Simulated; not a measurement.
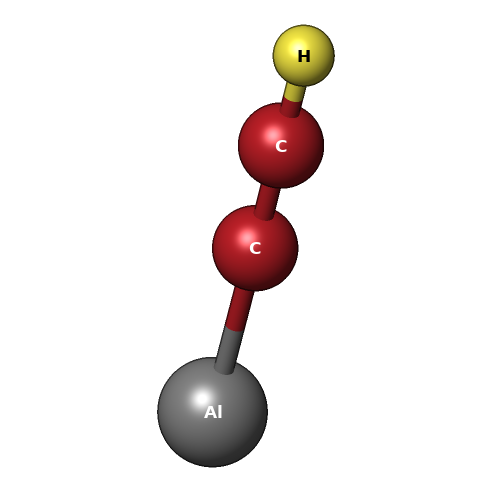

Rendered structure (ball-and-stick style).

The geometry was computed by an optimisation with PBE-D4/def2-SVP. No frequency run is at hand to confirm it as a minimum.

**Give the formula.**

C₂HAl, 4 atoms: 2 carbon, 1 hydrogen and 1 aluminium.

**Which point group does it belong to?**

C∞v.

**How many sets of symmetry-equivalent atoms are there?**

4: 1 C, 1 C, 1 Al, 1 H.

**Count the bonded pairs by element.**

1 C–C, 1 C–Al, 1 C–H. Sticks follow a distance rule.

Run time: the calculation behind this (4 atoms in its input) needed 5.5 s of wall time on 2 threads of Arm Neoverse V2. The host was shared with other jobs. The program was a development build.
